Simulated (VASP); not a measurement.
# Gap of Ga2O3, level by level, part 2 of 4

Aim: compute the gap of Ga2O3 from the cheapest level upwards and hold each value against experiment. LASPH is on for some levels and off for others; the table marks which. The start is a cell from a database of measured crystal structures.

VASP 6.6.1, plane waves and PAW; the level of theory is named at each step.

Still holding for the runs below: Spin-orbit coupling is off here; it would split degenerate levels.

So far, least gap on mesh and path (eV): step 2 (bands, level LDA, k 5×5×3) 2.35.

## 3. Bands with PBE, k 5×5×3

This step: PBE; plane waves and PAW (Ga_d, O) (VASP 6.6.1).

PBE, the usual starting point, adds the gradient of the density.

Contents of INCAR:

```
SYSTEM = Ga2O3
PREC = Accurate
ENCUT = 520
EDIFF = 1E-06
NELM = 100
ISMEAR = 0
SIGMA = 0.02
LREAL = .FALSE.
ALGO = Normal
GGA = PE
NBANDS = 68
LORBIT = 11
LWAVE = .FALSE.
LCHARG = .FALSE.
KPAR = 8
```

Contents of POSCAR:

```
Ga2O3
1.0
    6.1070000000     -1.5185500000      0.0000000000
    6.1070000000      1.5185500000      0.0000000000
   -1.3859888959      0.0000000000      5.6300087380
Ga O
4 6
Direct
    0.0905000000      0.0905000000      0.7946000000
    0.9095000000      0.9095000000      0.2054000000
    0.6586600000      0.6586600000      0.3140200000
    0.3413400000      0.3413400000      0.6859800000
    0.1645000000      0.1645000000      0.1098000000
    0.8355000000      0.8355000000      0.8902000000
    0.1733000000      0.1733000000      0.5632000000
    0.8267000000      0.8267000000      0.4368000000
    0.4959000000      0.4959000000      0.2566000000
    0.5041000000      0.5041000000      0.7434000000
```

Contents of KPOINTS:

```
Automatic mesh
0
Gamma
5 5 3
0 0 0
```

Contents of KPOINTS_OPT:

```
Line mode
12
Line-mode
Reciprocal
  0.00000000   0.50000000   0.00000000 X
  0.00000000   0.00000000   0.00000000 GAMMA

  0.00000000   0.00000000   0.00000000 GAMMA
  0.00000000   0.00000000  -0.50000000 Y

  0.00000000   0.50000000  -0.50000000 L
  0.00000000   0.00000000   0.00000000 GAMMA

  0.00000000   0.00000000   0.00000000 GAMMA
 -0.50000000  -0.50000000   0.50000000 Z

 -0.50000000   0.00000000   0.50000000 N
  0.00000000   0.00000000   0.00000000 GAMMA

  0.00000000   0.00000000   0.00000000 GAMMA
 -0.50000000  -0.50000000   0.00000000 M

 -0.50000000   0.00000000   0.00000000 R
  0.00000000   0.00000000   0.00000000 GAMMA
```

PAW data sets: Ga_d and O (PBE family, release 64).

Started as:

```bash
$ mpirun -np 8 vasp_std
```

Log:

```text
[banner, memory and clock lines left out]
running    8 mpi-ranks, on    1 nodes
 distrk:  each k-point on    1 cores,    8 groups
 distr:  one band on    1 cores,    1 groups

 POSCAR found type information on POSCAR GaO
 POSCAR found :  2 types and      10 ions
 [... a notice as in an earlier step ...]

 LDA part: xc-table for (Slater+PW92), standard interpolation
 POSCAR, INCAR and KPOINTS ok, starting setup
 FFT: planning ... GRIDC
 FFT: planning ... GRID_SOFT
 FFT: planning ... GRID
 WAVECAR not read
 entering main loop
       N       E                     dE             d eps       ncg     rms          rms(c)
DAV:   1     0.115064887273E+04    0.11506E+04   -0.36390E+04  4116   0.238E+03
DAV:   2     0.172898449482E+03   -0.97775E+03   -0.86001E+03  3288   0.665E+02
DAV:   3    -0.519639202814E+02   -0.22486E+03   -0.21575E+03  3792   0.219E+02
DAV:   4    -0.682834126248E+02   -0.16319E+02   -0.16125E+02  3784   0.629E+01
DAV:   5    -0.687838740457E+02   -0.50046E+00   -0.49984E+00  4128   0.118E+01    0.178E+01
DAV:   6    -0.593632219401E+02    0.94207E+01   -0.17455E+01  5468   0.506E+01    0.470E+00
DAV:   7    -0.595339860972E+02   -0.17076E+00   -0.31175E+00  3516   0.882E+00    0.350E+00
DAV:   8    -0.595188179123E+02    0.15168E-01   -0.39171E-01  4256   0.432E+00    0.148E+00
DAV:   9    -0.594795047742E+02    0.39313E-01   -0.96578E-02  4300   0.361E+00    0.209E-01
DAV:  10    -0.594809630867E+02   -0.14583E-02   -0.15569E-02  3932   0.756E-01    0.133E-01
DAV:  11    -0.594813952106E+02   -0.43212E-03   -0.11865E-03  3696   0.369E-01    0.298E-02
DAV:  12    -0.594814334500E+02   -0.38239E-04   -0.17110E-04  3932   0.230E-01    0.107E-02
DAV:  13    -0.594814419793E+02   -0.85293E-05   -0.68564E-05  4104   0.465E-02    0.691E-03
DAV:  14    -0.594814423499E+02   -0.37063E-06   -0.45049E-06  3628   0.129E-02
   1 F= -.59481442E+02 E0= -.59481442E+02  d E =-.810267E-11
 Start KPOINTS_OPT (optional k-point list driver)
k-point batch [1-24\84]
       N       E                     dE             ncg
DAV:   1     0.173644614304E+05   -0.10634E+05     4168
DAV:   2    -0.553278651235E+04   -0.22897E+05     3264
DAV:   3    -0.106719009375E+05   -0.51391E+04     3812
DAV:   4    -0.110474968798E+05   -0.37560E+03     3740
DAV:   5    -0.110585772301E+05   -0.11080E+02     4132
DAV:   6    -0.110589544036E+05   -0.37717E+00     3916
DAV:   7    -0.110589705537E+05   -0.16150E-01     4728
DAV:   8    -0.110589706527E+05   -0.99060E-04     3880
DAV:   9    -0.110589706539E+05   -0.11311E-05     2616
DAV:  10    -0.110589706542E+05   -0.27799E-06     2280
[...]
k-point batch [73-84\84]
       N       E                     dE             ncg
DAV:   1     0.144089873291E+05   -0.12290E+05     2068
DAV:   2     0.306673685612E+04   -0.11342E+05     1632
DAV:   3     0.474692820843E+03   -0.25920E+04     1904
DAV:   4     0.281622601979E+03   -0.19307E+03     1880
DAV:   5     0.275836069207E+03   -0.57865E+01     2132
DAV:   6     0.275663758016E+03   -0.17231E+00     1924
DAV:   7     0.275654000440E+03   -0.97576E-02     2372
DAV:   8     0.275653954980E+03   -0.45460E-04     1904
DAV:   9     0.275653954077E+03   -0.90362E-06     1412
```

Run time: 2.2 min. Hardware: 8 MPI ranks of Intel Xeon Platinum 8488C (Sapphire Rapids), shared host; peak memory 4 GiB.

OUTCAR, selected parts (step 3):

```text
The static configuration has the point symmetry C_2h.

 Found     24 irreducible k-points:

   NELECT =      88.0000    total number of electrons

 E-fermi :   3.9663

 k-point     1 :       0.0000    0.0000    0.0000
  band No.  band energies     occupation
    ...
     40       3.2242      2.00000
     41       3.2384      2.00000
     42       3.4292      2.00000
     43       3.6221      2.00000
     44       3.8835      2.00000
     45       6.3163      0.00000
     46       9.6161      0.00000
     47      10.6500      0.00000
     48      10.6829      0.00000
     49      11.7049      0.00000
    ...

 k-point     2 :       0.2000   -0.0000   -0.0000
  band No.  band energies     occupation
    ...
     40       2.7556      2.00000
     41       2.9003      2.00000
     42       3.2257      2.00000
     43       3.4516      2.00000
     44       3.8710      2.00000
     45       8.0424      0.00000
     46      10.1315      0.00000
     47      10.9630      0.00000
     48      11.7904      0.00000
     49      12.3293      0.00000
    ...

  Total        6.4428996      7.1265462      6.2545148      0.0000000      0.0000000      0.1101156
  in kB       98.8543691    109.3436606     95.9639518      0.0000000      0.0000000      1.6895195
  external PRESSURE =     101.3873272 kB  Pullay stress =       0.0000000 kB

 POSITION                                       TOTAL-FORCE (eV/Angst)
 -----------------------------------------------------------------------------------
      0.00406      0.00000      4.47360         0.106023      0.000000      0.070019
     10.82395      0.00000      1.15640        -0.106023      0.000000     -0.070019
      7.60965      0.00000      1.76794        -0.032942      0.000000      0.068919
      3.21837      0.00000      3.86207         0.032942      0.000000     -0.068919
      1.85702      0.00000      0.61817         0.223943      0.000000     -0.111313
      8.97099      0.00000      5.01183        -0.223943      0.000000      0.111313
      1.33610      0.00000      3.17082        -0.033585      0.000000     -0.049105
      9.49191      0.00000      2.45919         0.033585      0.000000      0.049105
      5.70128      0.00000      1.44466         0.155227      0.000000      0.054684
      5.12673      0.00000      4.18535        -0.155227      0.000000     -0.054684
 -----------------------------------------------------------------------------------
    total drift:                                0.000000      0.000000      0.000000

  FREE ENERGIE OF THE ION-ELECTRON SYSTEM (eV)
  ---------------------------------------------------
  free  energy   TOTEN  =       -59.4814423499 eV

  energy  without entropy=      -59.4814423499  energy(sigma->0) =      -59.48144235

 total charge
# of ion       s       p       d       tot
------------------------------------------
    1        0.735   0.879  10.283  11.897
    2        0.735   0.879  10.283  11.897
    3        0.658   0.729  10.257  11.645
    4        0.658   0.729  10.257  11.645
    5        1.553   3.522   0.000   5.075
    6        1.553   3.522   0.000   5.075
    7        1.558   3.514   0.000   5.072
    8        1.558   3.514   0.000   5.072
    9        1.550   3.555   0.000   5.105
   10        1.550   3.555   0.000   5.105
--------------------------------------------------
tot         12.109  24.399  41.080  77.588

[... 8 parts as in an earlier step ...]

[... 5 further parts left out ...]
```

At this level the cell is under a pressure of 10.1 GPa, so at these settings it is away from equilibrium.

Numbers from this step:

- free energy (TOTEN): -59.4814 eV
- Fermi energy: 3.966 eV
- pressure: 10.14 GPa
- least gap on mesh and path: 2.417 eV
- least direct gap on mesh and path: 2.433 eV

The electronic bands at the labelled points (eV, zero at the valence-band top; v1 is the highest filled band, c1 the lowest empty one):

```csv
point,v4,v3,v2,v1,c1,c2,c3,c4
X,-0.76,-0.71,-0.46,-0.12,5.68,6.54,7.24,7.52
Γ,-0.66,-0.47,-0.28,-0.02,2.42,5.72,6.75,6.78
Y,-0.65,-0.63,-0.49,-0.29,4.79,4.92,6.75,7.25
jump to L,-1.11,-1.04,-0.73,-0.64,6.94,6.97,7.86,8.05
Γ,-0.66,-0.47,-0.28,-0.02,2.42,5.72,6.75,6.78
Z,-0.63,-0.60,-0.59,0.00,5.21,5.34,6.27,6.57
jump to N,-1.11,-1.04,-0.73,-0.64,6.94,6.97,7.86,8.05
Γ,-0.66,-0.47,-0.28,-0.02,2.42,5.72,6.75,6.78
M,-0.67,-0.66,-0.41,-0.15,4.58,4.84,5.85,6.61
jump to R,-0.76,-0.71,-0.46,-0.12,5.68,6.54,7.24,7.52
Γ,-0.66,-0.47,-0.28,-0.02,2.42,5.72,6.75,6.78
```

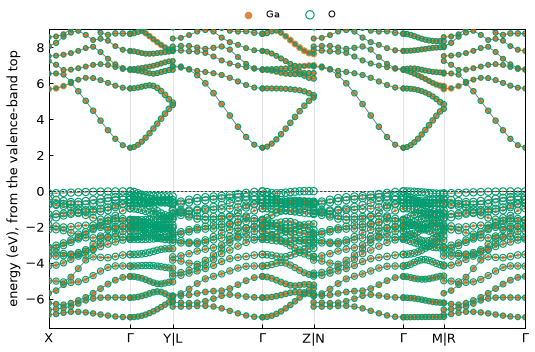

Electronic bands along the path; dots are coloured as in the legend, and their area grows with the weight.

Force by atom:

```csv
atom,x (eV/Å),y (eV/Å),z (eV/Å),size
Ga1,0.106,0.000,0.070,0.127
Ga2,-0.106,0.000,-0.070,0.127
Ga3,-0.033,0.000,0.069,0.076
Ga4,0.033,0.000,-0.069,0.076
O5,0.224,0.000,-0.111,0.250
O6,-0.224,0.000,0.111,0.250
O7,-0.034,0.000,-0.049,0.059
O8,0.034,0.000,0.049,0.059
O9,0.155,0.000,0.055,0.165
O10,-0.155,0.000,-0.055,0.165
```

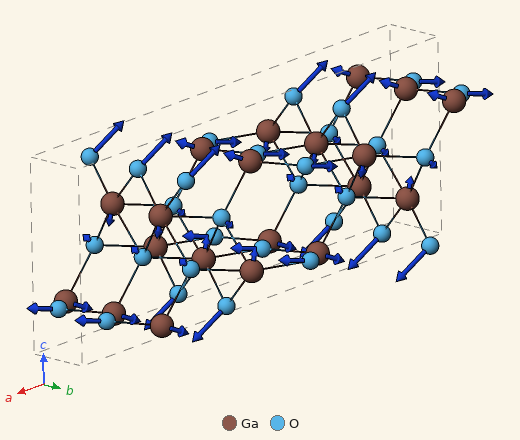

Force as arrows, the longest 0.250 eV/Å. 1×2×1 conventional cells are drawn. Some periodic images of atoms are drawn too.

The gap is 2.42 eV, indirect. The direct gap lies only 0.016 eV higher. Against LDA that is +0.07 eV; the cost is about the same. The gap lies -2.43 eV from the measured 4.85 eV.

## 4. Bands with r2SCAN, k 5×5×3

This step: r2SCAN; plane waves and PAW (Ga_d, O) (VASP 6.6.1).

r2SCAN adds the kinetic-energy density, costs more than a GGA and is run with LASPH.

INCAR: that of step 3 with these lines changed.

```diff
@@ -9,3 +9,4 @@
 ALGO = Normal
-GGA = PE
+METAGGA = R2SCAN
+LASPH = .TRUE.
 NBANDS = 68
```

POSCAR is that of step 3.

KPOINTS is that of step 3.

KPOINTS_OPT is that of step 3.

Started as:

```bash
$ mpirun -np 8 vasp_std
```

Log:

```text
[banner, memory and clock lines left out]
running    8 mpi-ranks, on    1 nodes
[...]
[... a notice as in an earlier step ...]

 [... a notice as in an earlier step ...]

 LDA part: xc-table for (None), standard interpolation
 POSCAR, INCAR and KPOINTS ok, starting setup
[...]
entering main loop
       N       E                     dE             d eps       ncg     rms          rms(c)
DAV:   1     0.111439850202E+04    0.11144E+04   -0.37181E+04  4112   0.243E+03
DAV:   2     0.116726878415E+03   -0.99767E+03   -0.87891E+03  3280   0.678E+02
DAV:   3    -0.112280771279E+03   -0.22901E+03   -0.21950E+03  3760   0.223E+02
DAV:   4    -0.128774715169E+03   -0.16494E+02   -0.16296E+02  3816   0.638E+01
[...]
DAV:  14    -0.102426693014E+03    0.15382E-04   -0.20173E-05  4284   0.657E-02    0.255E-03
DAV:  15    -0.102426691804E+03    0.12096E-05   -0.67558E-06  3636   0.153E-02    0.126E-03
DAV:  16    -0.102426691251E+03    0.55376E-06   -0.68264E-07  1884   0.516E-03
   1 F= -.10242669E+03 E0= -.10242669E+03  d E =-.806407E-41
 Start KPOINTS_OPT (optional k-point list driver)
k-point batch [1-24\84]
       N       E                     dE             ncg
DAV:   1     0.168578600200E+05   -0.11140E+05     4176
DAV:   2    -0.686054635368E+04   -0.23718E+05     3272
DAV:   3    -0.121153675355E+05   -0.52548E+04     3836
DAV:   4    -0.124797425703E+05   -0.36438E+03     3776
[...]
DAV:   8    -0.124903365983E+05   -0.84952E-04     3780
DAV:   9    -0.124903365997E+05   -0.14011E-05     2660
DAV:  10    -0.124903366000E+05   -0.27065E-06     2324
[...]
k-point batch [73-84\84]
       N       E                     dE             ncg
DAV:   1     0.142010003748E+05   -0.12498E+05     2064
DAV:   2     0.241908526170E+04   -0.11782E+05     1640
DAV:   3    -0.243257589394E+03   -0.26623E+04     1896
DAV:   4    -0.435438491935E+03   -0.19218E+03     1876
DAV:   5    -0.440857299925E+03   -0.54188E+01     2128
DAV:   6    -0.441020148260E+03   -0.16285E+00     1980
DAV:   7    -0.441026826266E+03   -0.66780E-02     2384
DAV:   8    -0.441026870745E+03   -0.44479E-04     1940
DAV:   9    -0.441026871463E+03   -0.71752E-06     1348
```

Run time: 6.9 min. Hardware: 8 MPI ranks; peak memory 4.2 GiB; 55 min of CPU time.

Parts of OUTCAR (step 4):

```text
  Total        1.9850209      2.2554660      1.8610678      0.0000000      0.0000000     -0.0183384
  in kB       30.4564708     34.6059506     28.5546398      0.0000000      0.0000000     -0.2813681
  external PRESSURE =      31.2056871 kB  Pullay stress =       0.0000000 kB

 POSITION                                       TOTAL-FORCE (eV/Angst)
 -----------------------------------------------------------------------------------
      0.00406      0.00000      4.47360         0.117164      0.000000      0.048524
     10.82395      0.00000      1.15640        -0.117164      0.000000     -0.048524
      7.60965      0.00000      1.76794         0.003189      0.000000      0.121113
      3.21837      0.00000      3.86207        -0.003189      0.000000     -0.121113
      1.85702      0.00000      0.61817         0.055143      0.000000     -0.080968
      8.97099      0.00000      5.01183        -0.055143      0.000000      0.080968
      1.33610      0.00000      3.17082         0.004245      0.000000     -0.052221
      9.49191      0.00000      2.45919        -0.004245      0.000000      0.052221
      5.70128      0.00000      1.44466         0.178464      0.000000      0.017367
      5.12673      0.00000      4.18535        -0.178464      0.000000     -0.017367
 -----------------------------------------------------------------------------------
    total drift:                                0.000000      0.000000      0.000000

  FREE ENERGIE OF THE ION-ELECTRON SYSTEM (eV)
  ---------------------------------------------------
  free  energy   TOTEN  =      -102.4266912505 eV

  energy  without entropy=     -102.4266912505  energy(sigma->0) =     -102.42669125

[... 2 parts as in an earlier step ...]

[... 1 further part left out ...]
[key lines of the parts left out:]
E-fermi :   3.6127
```

The PAW data sets were made with PBE, which is usual practice but a small mismatch for other functionals. At this level the cell is under a pressure of 3.1 GPa, so at these settings it is away from equilibrium.

Electronic bands along the path, in eV, zero at the valence-band top; v1 is the highest filled band, c1 the lowest empty one:

```csv
point,v4,v3,v2,v1,c1,c2,c3,c4
X,-0.73,-0.71,-0.44,-0.15,6.42,7.35,8.06,8.34
Γ,-0.65,-0.47,-0.27,-0.02,3.08,6.44,7.46,7.60
Y,-0.65,-0.61,-0.46,-0.29,5.47,5.58,7.53,8.05
jump to L,-1.13,-1.06,-0.74,-0.66,7.73,7.76,8.65,8.86
Γ,-0.65,-0.47,-0.27,-0.02,3.08,6.44,7.46,7.60
Z,-0.61,-0.59,-0.57,0.00,5.91,6.02,7.04,7.36
jump to N,-1.13,-1.06,-0.74,-0.66,7.73,7.76,8.65,8.86
Γ,-0.65,-0.47,-0.27,-0.02,3.08,6.44,7.46,7.60
M,-0.65,-0.64,-0.41,-0.17,5.24,5.51,6.54,7.40
jump to R,-0.73,-0.71,-0.44,-0.15,6.42,7.35,8.06,8.34
Γ,-0.65,-0.47,-0.27,-0.02,3.08,6.44,7.46,7.60
```

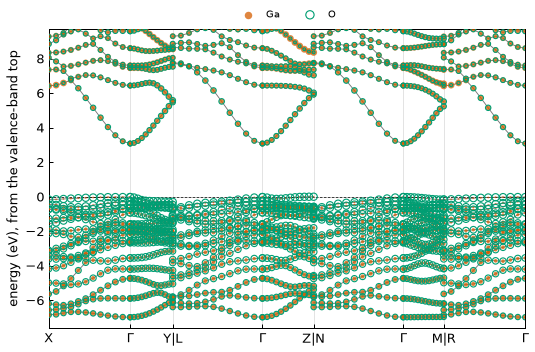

Electronic bands along the path; dots are coloured as in the legend, and their area grows with the weight.

The gap is 3.08 eV, indirect. The direct gap lies only 0.018 eV higher. Against LDA that is +0.73 eV; this run took 3.3 times the core time. The gap lies -1.77 eV from the measured 4.85 eV.

(Part 2 of 4 ends here.)

[Lines on the potential files, build, host, timing and source positions are cut from VASP's logs without a mark.]

[Logs are printed without paths, hosts, clocks, repeated set-up lines and the standing remarks that a program may print on its own settings, such as how far it seeks lower states.]

[Hosts, paths, dates, database ids (printed as entryN), source tags and the programs' standing remarks are cut or masked in the printed files.]

[A measured line is paired with the nearest computed mode of its activity, which favours agreement.]

[In band tables of VASP the shares of atoms and orbitals are scaled to a sum of 1 inside the atoms' spheres.]
